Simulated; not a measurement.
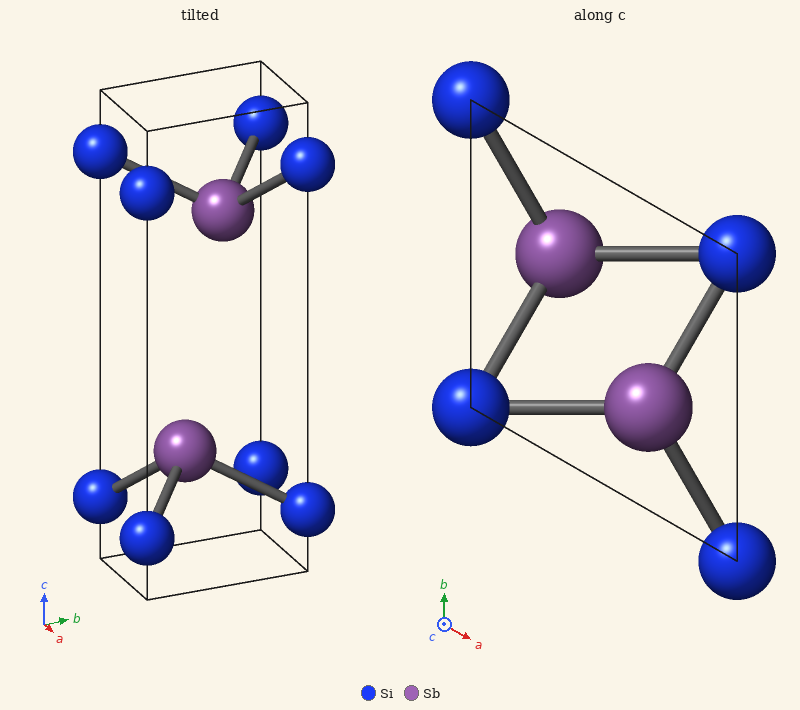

An orthographic ball-and-stick view of the structure, slightly off an axis and along the c axis. Atoms at the boundary of the conventional unit cell (the box) are drawn once for each face, edge or corner they touch. Cell: a = 4.03 Å, b = 4.03 Å, c = 8.85 Å, α = 90.00°, β = 90.00°, γ = 120.00°.

Provenance: a structure type filled with these elements by a generator (whether the compound takes this form wasn't checked). Earlier steps of the study may have refined or changed the cell and positions. The program was used for an electronic-structure calculation on it.

### Caption:

The structure is one of SiSb. It belongs to space group P-3m1 (No. 164) and has a primitive hexagonal lattice. Atoms per cell: 4 (2 Si, 2 Sb). Each Si has three Sb and one Si in a distorted tetrahedral arrangement (about 2.6 Å to Sb, 2.3 Å to Si). Around each Sb lie three Si in a trigonal pyramidal arrangement at about 2.6 Å. The bonds build SiSb layers parallel to (001).

Run with an electronic-structure code, DFT PBE, scalar-relativistic, plane waves, PAW and these settings: wavefunction cutoff 420 eV, a 12×12×4 grid in reciprocal space, Gaussian smearing of 0.02 eV, no spin polarisation.

### What does the calculation say: metal or gapped?

A semiconductor at this level, with a gap of 0.69 eV, indirect.

### List the Bader charges.

Si +0.04 e; Sb -0.04 e.

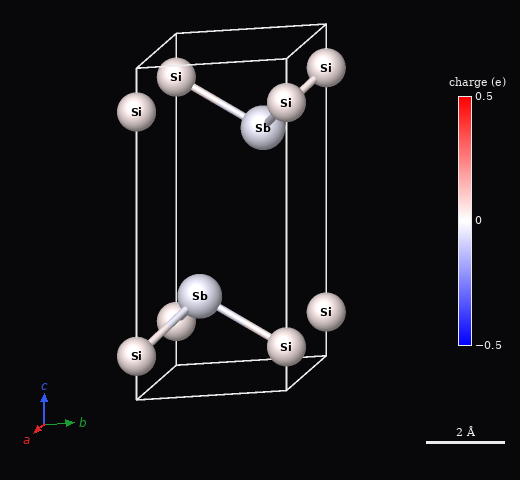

The atoms coloured by those charges. The run's cell of 4 atoms is drawn.

### Is the structure in equilibrium?

Yes. All forces vanish to within 0.01 eV/Å. The pressure is 0.0 GPa, close to zero.

Time and hardware: the PBE single point behind this (4 atoms in its input) needed 88 s of wall time on one thread of Arm Neoverse V1, with a peak memory of 0.63 GiB. Command: `dft run input.yaml --threads 1 --pin off --max-ram 2560MiB --backend cpu --events-out ev --progress --plain --runs-dir out`. The host was shared with other jobs. The program was a development build.
